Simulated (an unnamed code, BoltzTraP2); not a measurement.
# K3TeBr (invented, antiperovskite type): band edges, effective masses and transport

How do electrons and holes move in K3TeBr (invented, antiperovskite type)? Find the band edges, their curvature and the transport coefficients against doping.

Method: DFT LDA, scalar-relativistic, plane waves, PAW, in the unnamed code.

## (1) Set-up

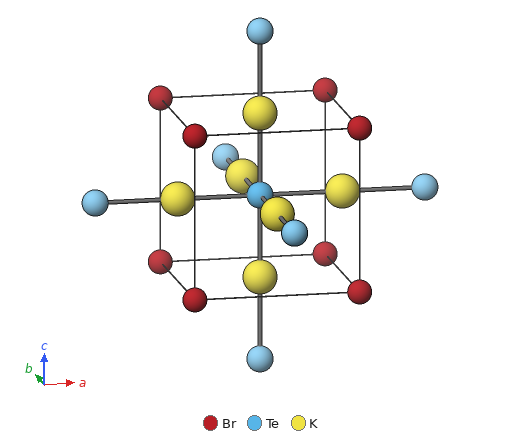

Start, viewed slightly off an axis; bromine red, tellurium blue, potassium yellow. Some periodic images of atoms are drawn too.

## (2) A first look on a coarse mesh

A coarse mesh with broad smearing shows cheaply whether there is a gap and how far the cell is from rest. The later settings follow from it.

input.yaml reads:

```yaml
crystal:
  lattice:
    - [7.18, 0.0, 0.0]
    - [0.0, 7.18, 0.0]
    - [0.0, 0.0, 7.18]
  atoms:
    - { symbol: Br, position: [0.0, 0.0, 0.0] }
    - { symbol: Te, position: [0.5, 0.5, 0.5] }
    - { symbol: K, position: [0.5, 0.5, 0.0] }
    - { symbol: K, position: [0.5, 0.0, 0.5] }
    - { symbol: K, position: [0.0, 0.5, 0.5] }
kpoints:
  mp_grid: { grid: [4, 4, 4] }
hamiltonian:
  xc: lda
scf:
  occupations: { method: gaussian, width: 0.1 }
output:
  forces: true
  stress: true
  eigenvalues: true
```

Run with:

```bash
> dft run input.yaml --threads 4 --pin off --max-ram 9216MiB --backend cpu --events-out ev --progress --plain --runs-dir out
```

Numbers of over 12 decimals in the logs are rounded to 6 here.

What it wrote:

```text
Engine: dft, x86_64-unknown-linux-gnu
Pseudopotentials: kind: paw
Pseudopotential: Br, paw, valence charge 7, recommended cutoff 420 eV (normal), Br.paw
Pseudopotential: Te, paw, valence charge 16, recommended cutoff 420 eV (normal), Te.paw
Pseudopotential: K, paw, valence charge 9, recommended cutoff 420 eV (normal), K.paw
Functional definition: SPW92
  exchange = slater_x
  correlation = pw_c
Crystal: 5 atoms, lattice volume = 370.146 Å³
Basis set: ecut = 420 eV, 7123 PW (Γ)
Bands: 30, of which v1, the nominal top of the filled ones, is band 25 counted from 1 (24 counted from 0)
Symmetry: 48 space group operations
Space group: Pm-3m (ITA 221), of the structure as read, at distance tolerance 7.2e-5 Å
k-points: 10 of 64
Non-local potential: Br, projectors of the file, l = 0: 2, l = 1: 2, l = 2: 2
Non-local potential: Te, projectors of the file, l = 0: 2, l = 1: 2, l = 2: 2, l = 3: 2
Non-local potential: K, projectors of the file, l = 0: 3, l = 1: 2, l = 2: 2
PAW form: soft (Blöchl's): semilocal exchange-correlation on the pseudo side does not see the compensation charge
PAW frozen core: Br, regenerated for the run's functional, and the local potential with it (the file was generated under x = pbe(κ = 0.804, μ = 0.219515), c = pbe(β = 0.066725))
PAW frozen core: Te, regenerated for the run's functional, and the local potential with it (the file was generated under x = pbe(κ = 0.804, μ = 0.219515), c = pbe(β = 0.066725))
PAW frozen core: K, regenerated for the run's functional, and the local potential with it (the file was generated under x = pbe(κ = 0.804, μ = 0.219515), c = pbe(β = 0.066725))
PAW one-centre angular grid: Br, 110 points (default); XC on 64 Gauss nodes
PAW one-centre angular grid: Te, 590 points (default); XC on 64 Gauss nodes
PAW one-centre angular grid: K, 110 points (default); XC on 64 Gauss nodes
Initial density: superposition of atomic densities (neutral atoms: chi_scale 0, normalization atom), corrected by the library's trained network
Initial wavefunctions: pseudopotential atomic-orbital guess
Functional: x = slater, c = lda
SCF iter   1: F=—  HF=-14013.982257 eV  |F-HF|=—  |Δ(HF+E_count)|=         —  Δρ=3.40e-3  dr2=2.86e-2  ethr=1.77e-3  ⟨swp⟩=7.8  Hψ=1543  notcnv=0
preconditioner: auto → Resta (q_TF=auto, 1.954 Å⁻¹)  ε∞=1.8  [insulator: Δε(μ)=1.733 eV  Ē_g=12.418 eV  σ=0.100 eV  W_gap=1.00  n_scr=32 (ndim 8)  ℏωp=11.3 eV  f_vac=0.395  D(μ)=0.00/eV (n_scr^D=0)  ε∞_Penn≈1.8]
SCF iter   2: F=—  HF=-14013.973969 eV  |F-HF|=—  |Δ(HF+E_count)|=   8.29e-3  Δρ=1.61e-3  dr2=3.80e-3  ethr=5.72e-5  ⟨swp⟩=2.4  Hψ=513  notcnv=0  defer=1
SCF iter   3: F=—  HF=-14013.973070 eV  |F-HF|=—  |Δ(HF+E_count)|=   8.99e-4  Δρ=4.44e-4  dr2=4.95e-4  ethr=7.59e-6  ⟨swp⟩=2.0  Hψ=492  notcnv=0  defer=4
SCF iter   4: F=—  HF=-14013.972999 eV  |F-HF|=—  |Δ(HF+E_count)|=   7.15e-5  Δρ=7.74e-5  dr2=2.87e-5  ethr=9.90e-7  ⟨swp⟩=2.0  Hψ=361  notcnv=0  defer=4
SCF iter   5: F=—  HF=-14013.973175 eV  |F-HF|=—  |Δ(HF+E_count)|=   1.76e-4  Δρ=1.93e-5  dr2=2.27e-6  ethr=5.75e-8  ⟨swp⟩=2.0  Hψ=490  notcnv=0  defer=4
SCF iter   6: F=—  HF=-14013.973175 eV  |F-HF|=—  |Δ(HF+E_count)|=   2.48e-8  Δρ=6.92e-6  dr2=3.43e-7  ethr=4.54e-9  ⟨swp⟩=2.0  Hψ=422  notcnv=0  defer=4
SCF iter   7: F=-14013.973175 eV  HF=-14013.973175 eV  |F-HF|=1.68e-9  |Δ(HF+E_count)|=   2.81e-7  Δρ=3.48e-6  dr2=4.13e-8  ethr=2.00e-10  ⟨swp⟩=10.9  Hψ=1526  notcnv=0
SCF 1 converged in 7 iterations: F = -14013.973175 eV  dr2 = 4.13e-8
  greatest PAW one-centre occupation: 0.999 electrons in one spin orbital (limit 2), on the Te atom at site 1 (counted from 0), in its partial waves of l = 2
SCF converged after 7 iterations
Free energy (F): -14013.973175 eV
Harris-Foulkes:  -14013.973175 eV  (|F-HF|=1.68e-9)
Internal energy: -14013.973175 eV  (E = F + TS)
E sigma→0 (E₀):  -14013.973175 eV
Fermi energy:    0.249127 eV
--- Per-component energies (eV) ---
  E_band       = -847.993047
  E_kinetic    = 1070.678922
  E_local      = -5236.536774  (includes V_loc(G=0)·N_el)
  E_nonlocal   = -187.252982
  E_hartree    = 2343.703381
  E_xc         = -779.990419
  E_vxc        = -695.165839  (∫ρ·V_xc dr)
  E_paw        = -8899.169041  (= ΣΔE_a)
  E_vpaw       = -487.126964  (= ΣTr[D̂ρ^β])
  E_aug_tail   = -0.000211  (compensation charges beyond the density's cutoff)
  E_ewald      = -2327.063723
  E_core_change = 1.657672  (= ΣΔE_core)
  E_smearing   = -0.000000  (= −TS)
  E_closure    = -0.000000  (closes the sum)
  Σ components = -14013.973175   (vs F -14013.973175, Δ=0.00e0)
--- Forces (eV/Å), atoms counted from 1 ---
  atom   1  Br     0.00000000    -0.00000000    -0.00000000
  atom   2  Te     0.00000000     0.00000000    -0.00000000
  atom   3  K      0.00000000     0.00000000     0.00000000
  atom   4  K      0.00000000    -0.00000000     0.00000000
  atom   5  K      0.00000000     0.00000000     0.00000000
  max |Σ_I F_I| component: 9.32e-29 eV/Å
--- Stress (GPa, compression-positive) ---
       -1.747801       0.000000       0.000000
       -0.000000      -1.747801       0.000000
        0.000000       0.000000      -1.747801
  P = ⅓ Tr σ = -1.7478 GPa (-17.478 kbar)
--- Band table (eV; the first three rows and the last of 10) ---
  k-point 0: bands = [... 21 lower, -1.1791, -0.5793, -0.5793, -0.5793, 1.0700, 3.0296, 3.0296, 3.8944, ... 1 higher]
  k-point 1: bands = [... 21 lower, -1.1708, -0.8165, -0.5987, -0.5987, 1.4270, 2.9649, 3.2435, 3.8806, ... 1 higher]
  k-point 2: bands = [... 21 lower, -1.1620, -1.0152, -0.6185, -0.6185, 2.0462, 2.3846, 3.8491, 3.8679, ... 1 higher]
  k-point 9: bands = [... 21 lower, -1.2038, -1.0151, -1.0151, -1.0151, 3.3439, 3.3439, 3.3439, 3.5464, ... 1 higher]
```

Wall time 0.75 s (4 threads of AMD EPYC 9R45, shared host); peak memory 0.69 GiB; 2.5 s of CPU time.

In the SCF lines HF is the Harris–Foulkes energy and dr2 the Hartree energy of the density residual, in eV; the loop may stop once dr2 is under the threshold and the program's other checks hold. Hψ counts applications of the Hamiltonian.

This step gave:

- free energy: -14013.9732 eV
- pressure: -1.748 GPa
- energy per atom: -2802.7946 eV
- volume per atom: 74.03 Å³
- VBM k: 0, 0, 0
- CBM k: 0, 0, 0
- gap on the ground-state mesh: 1.649 eV
- direct gap on the ground-state mesh: 1.649 eV

The cell starts stretched (-1.7 GPa), and the mesh shows a gap of 1.65 eV.

## (3) Relaxing the structure

Gaps and masses hang on the geometry, which is therefore relaxed at this level first.

Edit input.yaml of step 2 so:

```diff
@@ -16,3 +16,3 @@
 scf:
-  occupations: { method: gaussian, width: 0.1 }
+  occupations: { method: gaussian, width: 0.02 }
 output:
@@ -21 +21,6 @@
   eigenvalues: true
+relax:
+  adjacent_minimum: "off"
+  f_tol: 0.005
+  max_steps: 80
+  cell: { stress_tol: 0.05 }
```

What it wrote:

```text
[...]
Crystal: 5 atoms, lattice volume = 370.146 Å³
Basis set: ecut = 420 eV, 7123 PW (Γ)
Bands: 30, of which v1, the nominal top of the filled ones, is band 25 counted from 1 (24 counted from 0)
Symmetry: 48 space group operations
[...]
k-points: 10 of 64
[...]
SCF iter   1: F=—  HF=-14013.982263 eV  |F-HF|=—  |Δ(HF+E_count)|=         —  Δρ=3.40e-3  dr2=2.86e-2  ethr=1.77e-3  ⟨swp⟩=8.6  Hψ=1626  notcnv=0
[...]
SCF iter   7: F=-14013.973175 eV  HF=-14013.973175 eV  |F-HF|=1.54e-9  |Δ(HF+E_count)|=   2.77e-7  Δρ=3.46e-6  dr2=4.10e-8  ethr=2.00e-10  ⟨swp⟩=11.2  Hψ=1507  notcnv=0
SCF 1 converged in 7 iterations: F = -14013.973175 eV  dr2 = 4.10e-8
[...]
relax step   1: F+E_penalty+E_count = -14013.97317494 eV  Δ(F+E_penalty+E_count) = +0.000e0 eV  max|allowed force component| = 2.998e-29 eV/Å  Δτ_max = 0.0000 Å  P = -1.748 GPa  Ω = 370.146 Å³  (7 SCF iters, dr2 threshold 1.00e-7 eV, accepted)
Crystal: 5 atoms, lattice volume = 349.422 Å³
Basis set: ecut = 420 eV, 6859 PW (Γ)
[...]
iter 1 solved again at ethr=4.25e-5 eV; its pass at ethr=3.10e-3 eV (dr2=2.12e-2 eV) is discarded
[...]
SCF iter   6: F=-14014.195660 eV  HF=-14014.195660 eV  |F-HF|=1.40e-7  |Δ(HF+E_count)|=   1.25e-6  Δρ=6.29e-6  dr2=3.96e-7  ethr=1.00e-9  ⟨swp⟩=7.0  Hψ=1613  notcnv=0
SCF 2 converged in 6 iterations: F = -14014.195660 eV  dr2 = 3.96e-7
relax step   2: F+E_penalty+E_count = -14014.19565965 eV  Δ(F+E_penalty+E_count) = -2.225e-1 eV  max|allowed force component| = 1.653e-29 eV/Å  Δτ_max = 0.0000 Å  P = -1.671 GPa  Ω = 349.422 Å³  energy of the carried Pulay correction = +8.322e-4 eV  (6 SCF iters, dr2 threshold 5.00e-7 eV, accepted)
Crystal: 5 atoms, lattice volume = 299.874 Å³
Basis set: ecut = 420 eV, 5887 PW (Γ)
[...]
SCF iter   7: F=-14014.652978 eV  HF=-14014.652978 eV  |F-HF|=1.29e-7  |Δ(HF+E_count)|=   6.91e-8  Δρ=3.99e-6  dr2=6.54e-8  ethr=1.00e-9  ⟨swp⟩=11.6  Hψ=1581  notcnv=0
SCF 3 converged in 7 iterations: F = -14014.652978 eV  dr2 = 6.54e-8
relax step   3: F+E_penalty+E_count = -14014.65297765 eV  Δ(F+E_penalty+E_count) = -4.573e-1 eV  max|allowed force component| = 1.420e-29 eV/Å  Δτ_max = 0.0000 Å  P = -1.177 GPa  Ω = 299.874 Å³  energy of the carried Pulay correction = +3.031e-3 eV  (7 SCF iters, dr2 threshold 5.00e-7 eV, accepted)
[...]
relax step   4: F+E_penalty+E_count = -14014.83674825 eV  Δ(F+E_penalty+E_count) = -1.838e-1 eV  max|allowed force component| = 9.598e-30 eV/Å  Δτ_max = 0.0000 Å  P = +0.068 GPa  Ω = 255.246 Å³  energy of the carried Pulay correction = +5.311e-3 eV  (7 SCF iters, dr2 threshold 5.00e-7 eV, accepted)
[...]
relax step   5: F+E_penalty+E_count = -14014.83694284 eV  Δ(F+E_penalty+E_count) = -1.946e-4 eV  max|allowed force component| = 8.973e-29 eV/Å  Δτ_max = 0.0000 Å  P = -0.020 GPa  Ω = 257.341 Å³  energy of the carried Pulay correction = +5.197e-3 eV  (6 SCF iters, dr2 threshold 1.16e-8 eV, accepted)
[...]
SCF iter   5: F=-14014.834164 eV  HF=-14014.834164 eV  |F-HF|=1.64e-11  |Δ(HF+E_count)|=  1.09e-11  Δρ=1.31e-7  dr2=1.88e-11  ethr=1.00e-12  ⟨swp⟩=6.3  Hψ=1339  notcnv=0
SCF 6 converged in 5 iterations: F = -14014.834164 eV  dr2 = 1.88e-11
relax step   6: F+E_penalty+E_count = -14014.83416405 eV  Δ(F+E_penalty+E_count) = +2.779e-3 eV  max|allowed force component| = 1.783e-29 eV/Å  Δτ_max = 0.0000 Å  P = -0.028 GPa  Ω = 257.341 Å³  stress off target by 2.77e-2 GPa  SCF on the basis re-selected at this cell (its energy is not comparable with the rows above)  (5 SCF iters)
basis re-selected at this cell: Δ(F+E_penalty+E_count) = +2.779e-3 eV, ΔP = -0.007 GPa vs the last step (what re-selecting the basis moved, of the pressure what is left beyond the Pulay correction that the steps carried, after the strain that the cell walked since its last selection, with what the two solves' SCF thresholds leave and, on support functions, any second-order correction that the steps lacked; it is no measure of the basis error at this ecutwfc). The dense FFT grid was sized anew with the basis: this SCF ran on 45×45×45 points, the steps before it on 48×48×48, so part of this shift can come from that change (see relax.cell in the input reference). [rest of the remark cut]
SCF converged after 5 iterations
Free energy (F): -14014.834164 eV
[...]
Internal energy: -14014.834164 eV  (E = F + TS)
E sigma→0 (E₀):  -14014.834164 eV
Fermi energy:    1.944521 eV
[...]
--- Stress (GPa, compression-positive) ---
       -0.027670      -0.000000       0.000000
       -0.000000      -0.027670      -0.000000
        0.000000      -0.000000      -0.027670
  P = ⅓ Tr σ = -0.0277 GPa (-0.277 kbar)
--- Band table (eV; the first three rows and the last of 10) ---
  k-point 0: bands = [... 21 lower, -0.1137, 1.1179, 1.1179, 1.1179, 2.7709, 4.8612, 4.8612, 5.4864, ... 1 higher]
  k-point 1: bands = [... 21 lower, -0.1057, 0.6576, 1.0668, 1.0668, 3.2770, 4.9714, 5.1327, 5.6006, ... 1 higher]
  k-point 2: bands = [... 21 lower, -0.0971, 0.2857, 1.0169, 1.0169, 4.2140, 4.3275, 5.6362, 5.7493, ... 1 higher]
  k-point 9: bands = [... 21 lower, -0.1768, 0.2315, 0.2315, 0.2315, 5.4901, 5.5219, 5.5219, 5.5219, ... 1 higher]
--- Relaxed structure (5 steps of the walk, 5 accepted, 1 SCFs on fresh bases) ---
  F+E_penalty+E_count = -14014.83416405 eV   max|allowed force component| = 1.783e-29 eV/Å   (the final SCF, on the basis selected at the relaxed cell)
  cell:  # Å, volume = 257.3413 Å³
    - [6.360674, 0, 0]
    - [0, 6.360674, 0]
    - [0, 0, 6.360674]
  atoms:
    - { symbol: Br, position: [0, 0, 0] }
    - { symbol: Te, position: [0.500000, 0.500000, 0.500000] }
    - { symbol: K, position: [0.500000, 0.500000, 0] }
    - { symbol: K, position: [0.500000, 0, 0.500000] }
    - { symbol: K, position: [0, 0.500000, 0.500000] }
```

It took 4.4 s on 4 threads; peak memory 0.72 GiB.

Relaxation path:

```tsv
step	energy less that of the first step (eV)	largest force component (eV/Å)	pressure (GPa)	volume (Å³)
1	0.0000	0.0000	-1.75	370.15
2	-0.2225	0.0000	-1.67	349.42
3	-0.6798	0.0000	-1.18	299.87
4	-0.8636	0.0000	0.07	255.25
5	-0.8638	0.0000	-0.02	257.34
6*	-0.8610	0.0000	-0.03	257.34
```

Relaxation steps marked * repeat the geometry before them on a plane-wave basis chosen anew for their cell, so energy and pressure can jump there.

Forces are held to the 48 operations that the run works with; a distortion that breaks them can't arise in this run.

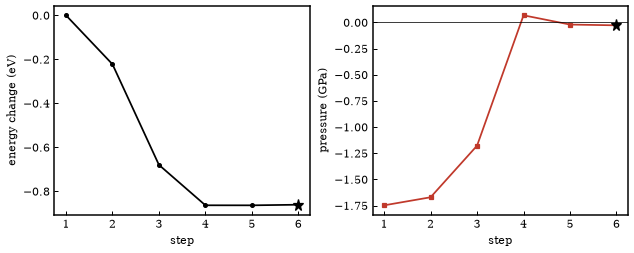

Energy and pressure along the relaxation. Stars mark steps on a basis chosen anew.

```tsv
conventional cell, symmetrised	before	after	change
a (Å)	7.180	6.361	-11.4 %
b (Å)	7.180	6.361	-11.4 %
c (Å)	7.180	6.361	-11.4 %
volume (Å³/atom)	74.03	51.47	-30.5 %
```

Final coordinates:

```xyz
5
Lattice="6.3607 0.0000 0.0000 0.0000 6.3607 0.0000 0.0000 0.0000 6.3607" Properties=species:S:1:pos:R:3 pbc="T T T"
Br    0.0000    0.0000    0.0000
Te    3.1803    3.1803    3.1803
K     3.1803    3.1803    0.0000
K     3.1803    0.0000    3.1803
K     0.0000    3.1803    3.1803
```

This step gave:

| Item | Value |
| --- | --- |
| free energy | -14014.8342 eV |
| pressure | -0.02767 GPa |
| energy per atom | -2802.9668 eV |
| volume per atom | 51.47 Å³ |
| gap on the ground-state mesh | 1.653 eV |
| direct gap on the ground-state mesh | 1.653 eV |

The relaxation ends with a pressure of -0.03 GPa.

## (4) Relaxation

This relaxation starts from the cell in which the run before ended, with a plane-wave basis chosen for that cell.

Edit input.yaml of step 3 so:

```diff
@@ -2,5 +2,5 @@
   lattice:
-    - [7.18, 0.0, 0.0]
-    - [0.0, 7.18, 0.0]
-    - [0.0, 0.0, 7.18]
+    - [6.3606740764, 0.0, 0.0]
+    - [0.0, 6.3606740764, 0.0]
+    - [0.0, 0.0, 6.3606740764]
   atoms:
@@ -21,2 +21,6 @@
   eigenvalues: true
+  write_density: true
+  write_potential: true
+  elf: true
+  volumetric_format: npy
 relax:
```

What it wrote:

```text
[...]
Crystal: 5 atoms, lattice volume = 257.341 Å³
Basis set: ecut = 420 eV, 4945 PW (Γ)
Bands: 30, of which v1, the nominal top of the filled ones, is band 25 counted from 1 (24 counted from 0)
Symmetry: 48 space group operations
[...]
k-points: 10 of 64
[...]
cell:  # Å, volume = 257.3413 Å³
    - [6.3606740764, 0.0, 0.0]
    - [0.0, 6.3606740764, 0.0]
    - [0.0, 0.0, 6.3606740764]
  atoms:
    - { symbol: Br, position: [0.0, 0.0, 0.0] }
    - { symbol: Te, position: [0.500000, 0.500000, 0.500000] }
    - { symbol: K, position: [0.500000, 0.500000, 0.0] }
    - { symbol: K, position: [0.500000, 0.0, 0.500000] }
    - { symbol: K, position: [0.0, 0.500000, 0.500000] }
[key lines of the parts left out:]
SCF converged after 5 iterations
Free energy (F): -14014.834164 eV
Fermi energy:    1.944522 eV
P = ⅓ Tr σ = -0.0277 GPa (-0.277 kbar)
```

Elapsed: 1.3 s, on 4 threads; peak memory 0.64 GiB; 4.5 s of CPU time.

Little changed from the start: no atom moved by 0.005 Å and no cell edge by 0.1 %.

## (5) Tighter thresholds

The runs that follow take small differences, which need a base closer to rest than an ordinary relaxation gives.

input.yaml, the sections that differ from step 4:

```yaml
scf:
  occupations: { method: fixed }
output:
  forces: true
  stress: true
  eigenvalues: true
relax:
  adjacent_minimum: "off"
  f_tol: 0.001
  max_steps: 60
  cell: { stress_tol: 0.01 }
# crystal, kpoints, hamiltonian: as in step 4
```

What it wrote:

```text
[...]
Crystal: 5 atoms, lattice volume = 257.341 Å³
Basis set: ecut = 420 eV, 4945 PW (Γ)
Bands: 30, of which v1, the nominal top of the filled ones, is band 25 counted from 1 (24 counted from 0)
Symmetry: 48 space group operations
[...]
k-points: 10 of 64
[...]
--- Relaxed structure (3 steps of the walk, 3 accepted, 1 SCFs on fresh bases) ---
[...]
cell:  # Å, volume = 256.6756 Å³
    - [6.355185, 0, 0]
    - [0, 6.355185, 0.0]
    - [0, 0.0, 6.355185]
  atoms:
    - { symbol: Br, position: [0, 0, 0] }
    - { symbol: Te, position: [0.5, 0.5, 0.5] }
    - { symbol: K, position: [0.5, 0.5, 0] }
    - { symbol: K, position: [0.5, 0, 0.5] }
    - { symbol: K, position: [0, 0.5, 0.5] }
[key lines of the parts left out:]
SCF converged after 5 iterations
Free energy (F): -14014.834215 eV
Fermi energy:    1.134064 eV
P = ⅓ Tr σ = -0.0000 GPa (-0.000 kbar)
```

The job ended after 2.2 s (4 threads; peak memory 0.63 GiB; 7.7 s of CPU time).

Little changed from the start: no atom moved by 0.005 Å and no cell edge by 0.1 %.

This step gave:

```yaml
pressure: -1.42e-5 GPa
volume_per_atom: 51.34 Å³
gap_on_the_ground_state_mesh: 1.652 eV
direct_gap_on_the_ground_state_mesh: 1.652 eV
```

(Part 1 of 2 ends here.)

[Launcher and loader lines and one remark on files are left out of these logs.]

[Logs are printed without paths, hosts, clocks, repeated set-up lines and the standing remarks that a program may print on its own settings, such as how far it seeks lower states.]

[Hosts, paths, dates, database ids (printed as entryN), source tags and the programs' standing remarks are cut or masked in the printed files.]
